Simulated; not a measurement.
# C6H7N (4-methylpyridine): revPBE/6-31G(d) (spherical functions)

Aim: the energy change on altering one bond length of C6H7N (4-methylpyridine) at revPBE/6-31G* (spherical functions), from 2 runs. 

Program for the calculation: unnamed code.

48 further runs of the same task are left out: 48 set aside as unsound or not needed. Runs told in other sessions of the task aren't counted.

### 1 The system as given

C6H7N: 14 atoms, total charge 0, spin state singlet. SMILES: `Cc1ccncc1`. The shape is that of a PBE0-D4/def2-TZVP optimisation.

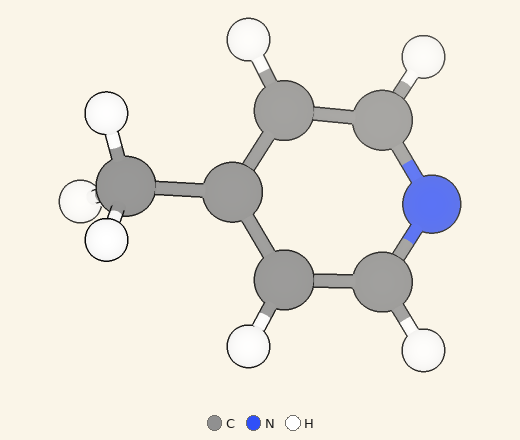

Viewed from a chosen angle; carbon grey, nitrogen blue, hydrogen white.

### 2 A single-point energy at revPBE/6-31G(d) (spherical functions)

Contents of molecule.yaml:

```yaml
crystal:
  periodic: [false, false, false]
  atoms:
    - symbol: C
      position_ang: [0.541870, -1.232740, 1.488780]
    - symbol: C
      position_ang: [0.150090, -0.318230, 0.372420]
    - symbol: C
      position_ang: [-0.655680, -0.749850, -0.674620]
    - symbol: C
      position_ang: [-1.013820, 0.143300, -1.671650]
    - symbol: N
      position_ang: [-0.630010, 1.414730, -1.698780]
    - symbol: C
      position_ang: [0.142690, 1.825770, -0.699580]
    - symbol: C
      position_ang: [0.554800, 1.011070, 0.342840]
    - symbol: H
      position_ang: [0.605970, -2.268320, 1.150840]
    - symbol: H
      position_ang: [-0.200610, -1.195020, 2.291820]
    - symbol: H
      position_ang: [1.503460, -0.947210, 1.918320]
    - symbol: H
      position_ang: [-1.001930, -1.776910, -0.717720]
    - symbol: H
      position_ang: [-1.642380, -0.185140, -2.495360]
    - symbol: H
      position_ang: [0.455190, 2.866310, -0.732270]
    - symbol: H
      position_ang: [1.190340, 1.412240, 1.124970]
basis:
  gaussian:
    orbitals: 6-31G_st_-spherical.json
accuracy: high
output:
  orbitals: {seedname: orbitals}
hamiltonian:
  xc: {name: revPBE}
```

The basis set 6-31G* is read from a file made from the Basis Set Exchange's data (not shown).

The run is started by

```bash
dft run molecule.yaml --threads 1 --pin off --max-ram 3480MiB --events-out events.jsonl --progress --plain --runs-dir runs
```

Standard output:

```text
Warning: RAYON_NUM_THREADS=1 ignored (pool sized by the plan → 1); use --threads N
Functional definition: revPBE
  name "revPBE"
  parameter kappa = 1.245
  parameter beta = 0.06672455060314922
  exchange = pbe_x(kappa = kappa, mu = beta*pi^2/3)
  correlation = pbe_c(beta = beta)
2824 factors; integrals over basis functions are off by at most 3.2e-9 eV
mean field evaluation 1: about -7814.1456 eV, gradient 6.1e1 eV
mean field evaluation 2: about -7807.0450 eV, gradient 8.0e1 eV
mean field evaluation 4: about -7823.5826 eV, gradient 7.3e0 eV
mean field evaluation 8: about -7823.6917 eV, gradient 1.7e-1 eV
mean field evaluation 16: about -7823.6918 eV, gradient 7.3e-5 eV
mean field -7823.69180901 eV, -287.5153708923 hartree, gradient 3.9e-8 eV, S^2 0.000000; 0 other end points of the search recorded, 0 dependent functions left out
reference -7823.69181225 eV, -287.5153710113 hartree; 25, 25 occupied and 87, 87 virtual orbitals, 2824 factors
Total energy: -7823.69181225 eV, -287.5153710113 hartree
```

It took 14 s on 1 thread of Arm Neoverse V1, shared host; peak memory 0.38 GiB.

### 3 The distorted shape, same level

Contents of input.yaml:

```yaml
crystal:
  periodic: [false, false, false]
  atoms:
    - {symbol: C, position_ang: [0.291870, -2.065172, 1.514932]}
    - {symbol: C, position_ang: [-0.099910, -1.150662, 0.398572]}
    - {symbol: C, position_ang: [-0.905680, -1.582282, -0.648468]}
    - {symbol: C, position_ang: [-1.263820, -0.689132, -1.645498]}
    - {symbol: "N", position_ang: [-0.880010, 0.582298, -1.672628]}
    - {symbol: C, position_ang: [-0.107310, 0.993338, -0.673428]}
    - {symbol: C, position_ang: [0.304800, 0.178638, 0.368992]}
    - {symbol: H, position_ang: [0.355970, -3.100752, 1.176992]}
    - {symbol: H, position_ang: [-0.450610, -2.027452, 2.317972]}
    - {symbol: H, position_ang: [1.253460, -1.779642, 1.944472]}
    - {symbol: H, position_ang: [-1.251930, -2.609342, -0.691568]}
    - {symbol: H, position_ang: [-1.892380, -1.017572, -2.469208]}
    - {symbol: H, position_ang: [0.455190, 2.866310, -0.732270]}
    - {symbol: H, position_ang: [0.940340, 0.579808, 1.151122]}
basis:
  gaussian:
    orbitals: 6-31G_st_-spherical.json
hamiltonian:
  xc: {name: revPBE}
accuracy: high
output:
  orbitals: {seedname: orbitals}
```

The basis set 6-31G* is read from a file made from the Basis Set Exchange's data (not shown).

The run is started by

```bash
dft run input.yaml --threads 1 --pin off --max-ram 3480MiB --events-out events.jsonl --progress --plain --runs-dir runs
```

Standard output, cut to the lines that bear on the results:

```text
Warning: RAYON_NUM_THREADS=1 ignored (pool sized by the plan → 1); use --threads N
[... 6 set-up lines as earlier in the session ...]
2825 factors; integrals over basis functions are off by at most 3.3e-9 eV
mean field evaluation 1: about -7808.7356 eV, gradient 6.5e1 eV
mean field evaluation 2: about -7780.1447 eV, gradient 1.1e2 eV
mean field evaluation 4: about -7820.0520 eV, gradient 1.2e1 eV
mean field evaluation 8: about -7820.6025 eV, gradient 3.3e-1 eV
mean field evaluation 16: about -7820.5869 eV, gradient 9.3e-4 eV
mean field -7820.58689205 eV, -287.4012672985 hartree, gradient 6.2e-8 eV, S^2 0.000000; 0 other end points of the search recorded, 0 dependent functions left out
reference -7820.58689555 eV, -287.4012674274 hartree; 25, 25 occupied and 87, 87 virtual orbitals, 2825 factors
Total energy: -7820.58689555 eV, -287.4012674274 hartree
```

Run time: 14 s. Hardware: 1 thread of Arm Neoverse V1, shared host; peak memory 0.38 GiB.

### 4 Summary of results

Level: revPBE/6-31G* (spherical functions).

| quantity | value |
| --- | --- |
| first shape: total energy | -287.51537 Eh |
| first shape: HOMO energy | -5.39 eV |
| first shape: LUMO energy | -1.13 eV |
| first shape: HOMO–LUMO gap | 4.26 eV |
| distorted shape: total energy | -287.40127 Eh |
| distorted shape: HOMO energy | -5.64 eV |
| distorted shape: LUMO energy | -2.13 eV |
| distorted shape: HOMO–LUMO gap | 3.50 eV |
| energy change with the C6–H13 bond stretched from 1.087 to 1.957 Å | 3.105 eV |

In words: One bond (distorted shape) is far stretched, which a spin-restricted single reference describes badly; a broken-symmetry solution may lie lower. With the C6–H13 bond stretched from 1.087 to 1.957 Å the energy rises by 3.10 eV (72 kcal/mol). The first shape isn't relaxed at this level, so the change isn't measured from a minimum. A restricted reference can't describe the breaking bond well at this length.
